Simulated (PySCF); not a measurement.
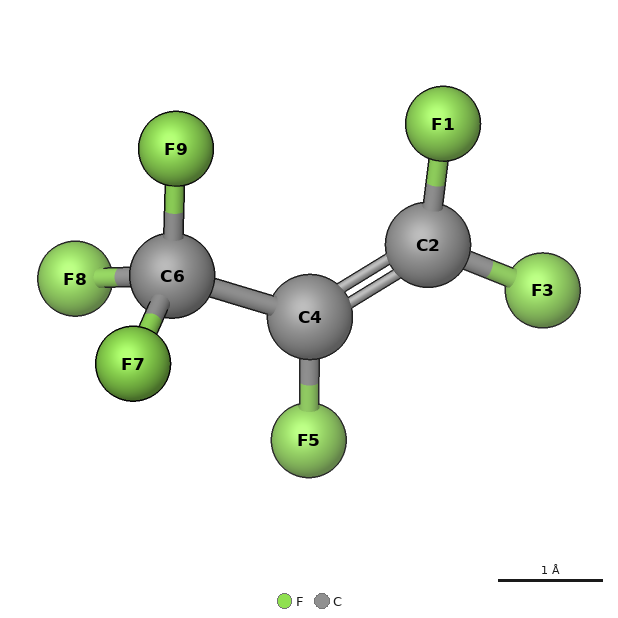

The view is orthographic, and the bar gives the scale. Computed geometry: PBE0-D3(BJ)/def2-SVP optimisation. No frequency run is at hand to confirm it as a minimum.

Reconstruct the coordinates (Å) as seen: x to the right, y up, z towards the viewer, origin at the mean of the atomic positions.

```xyz
9
C3F6
F    1.50   1.47   0.34
C    1.35   0.30  -0.22
F    2.46  -0.14  -0.74
C    0.21  -0.40  -0.26
F    0.20  -1.58  -0.86
C   -1.11   0.00   0.31
F   -1.49  -0.85   1.26
F   -2.05  -0.03  -0.64
F   -1.08   1.23   0.82
```

Run time: the PBE0-D3(BJ)/def2-SVP geometry optimisation behind this (9 atoms in its input) needed 1.9 min of wall time on one thread (processor not recorded).
